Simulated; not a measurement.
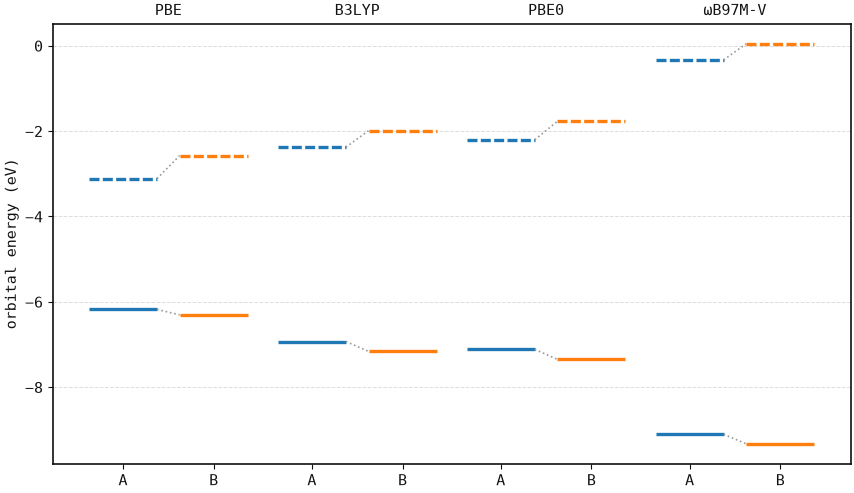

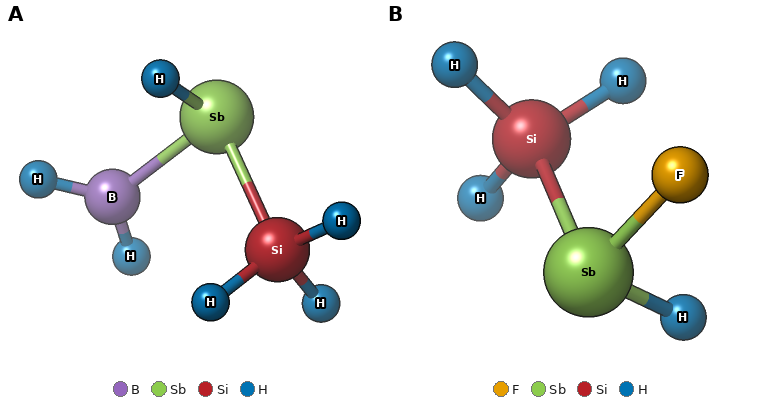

One change: A, BSiSbH₆ (SMILES [BH2][SbH][SiH3]), becomes B, SiSbH₄F (SMILES [F][SbH][SiH3]). BH₂ on Sb is replaced by F. HOMO (solid) and LUMO (dashed) computed in def2-TZVPP at PBE0-D4/def2-TZVP geometries, both minima by their frequencies, gas phase. Empty levels above zero depend strongly on the basis.

### What does the change do to HOMO and LUMO?

PBE: the HOMO falls by 0.13 eV, the LUMO rises by 0.54 eV, and the separation goes from 3.06 to 3.73 eV. B3LYP: the HOMO falls by 0.23 eV, the LUMO rises by 0.39 eV, and the separation goes from 4.55 to 5.17 eV. PBE0: the HOMO falls by 0.23 eV, the LUMO rises by 0.43 eV, and the separation goes from 4.91 to 5.58 eV. ωB97M-V: the HOMO falls by 0.22 eV, the LUMO rises by 0.38 eV, and the separation goes from 8.77 to 9.38 eV.

### Do the functionals agree on the effect?

They agree on the direction for both levels; the HOMO shift lies between −0.23 and −0.13 eV and the LUMO shift between 0.38 and 0.54 eV, while the separations themselves differ by up to 5.7 eV between functionals.

Note: core potentials past krypton; spin-orbit coupling is left out, and with Sb it can shift these values.
